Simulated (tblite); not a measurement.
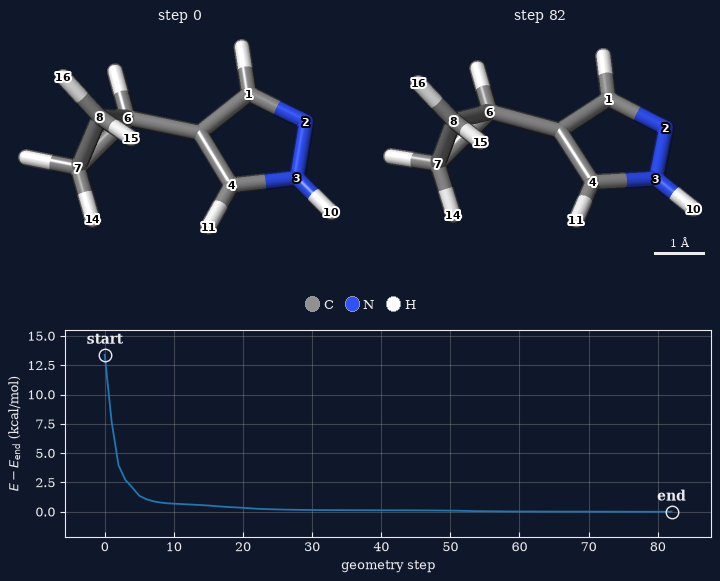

First and last geometry of a relaxation of C₆H₈N₂, with the history of the run. The picture is a stick view, seen at a tilt.

All numbers below come from tblite, GFN2-xTB geometry optimisation, gas phase. 

> What do the curves and the structures tell?

It converged. The atom that moves furthest after the best rigid fit is an H atom (0.33 Å). By element the largest moves are H 0.33 Å, C 0.24 Å, N 0.21 Å. Near-neighbour distances that change, for instance: C–C 1.540 → 1.494 Å, C–H 1.119 → 1.079 Å, C–H 1.102 → 1.071 Å, H–N 1.037 → 1.007 Å. Among the angles between lasting bonds that change: N–N–H 129.5° → 119.9°, C–C–C 111.0° → 120.2°, C–C–H 109.7° → 118.5°. Over 82 geometry steps the energy falls by 13.4 kcal/mol.

Cost: the GFN2-xTB geometry optimisation behind this (16 atoms in its input) took 1.9 s on one thread of Intel Xeon at 2.5 GHz, with a peak memory of 0.18 GiB. The host was shared, so the time is rough.
